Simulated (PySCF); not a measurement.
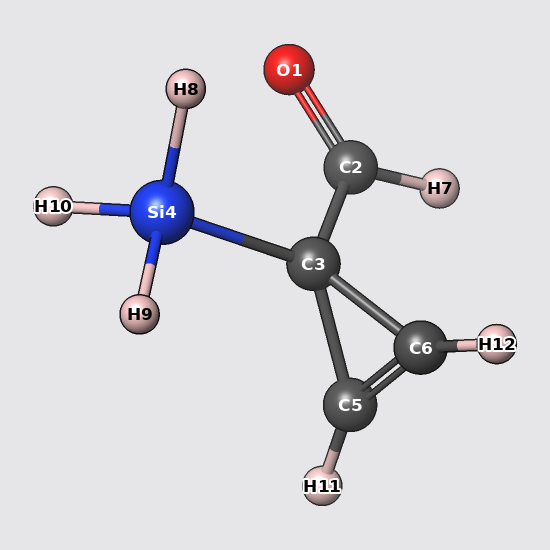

The computed structure is the end point of a GFN2-xTB optimisation. No frequency run is at hand to confirm it as a minimum. Method: B3LYP/pcJ-1 indirect spin-spin coupling, non-relativistic, gas phase (PySCF 2.14.0). Isotopes: 13C, 1H, 17O, 29Si.

Give the spin–spin coupling constants of these pairs, with the number of bonds between them: C3/Si4, Si4/H10, Si4/H9, Si4/C6, Si4/C5, Si4/H12.

```json
{"pair": "C3, Si4", "bonds apart": "1", "J (Hz)": "−71.4"}
{"pair": "Si4, H10", "bonds apart": "1", "J (Hz)": "−223.5"}
{"pair": "Si4, H9", "bonds apart": "1", "J (Hz)": "−194.2"}
{"pair": "Si4, C6", "bonds apart": "2", "J (Hz)": "0.6"}
{"pair": "Si4, C5", "bonds apart": "2", "J (Hz)": "0.6"}
{"pair": "Si4, H12", "bonds apart": "3", "J (Hz)": "1.1"}
```

The geometry is semi-empirical. Around Si such bond lengths and angles can be off by a tenth of an ångström or more and by several degrees, and values that hang on the shape move with them.

Time and hardware: the B3LYP/pcJ-1 indirect spin-spin coupling run behind this (12 atoms in its input) took 60 s of wall time on one thread of Arm Neoverse N1, with a peak memory of 0.94 GiB. The host was shared, so the time is rough.
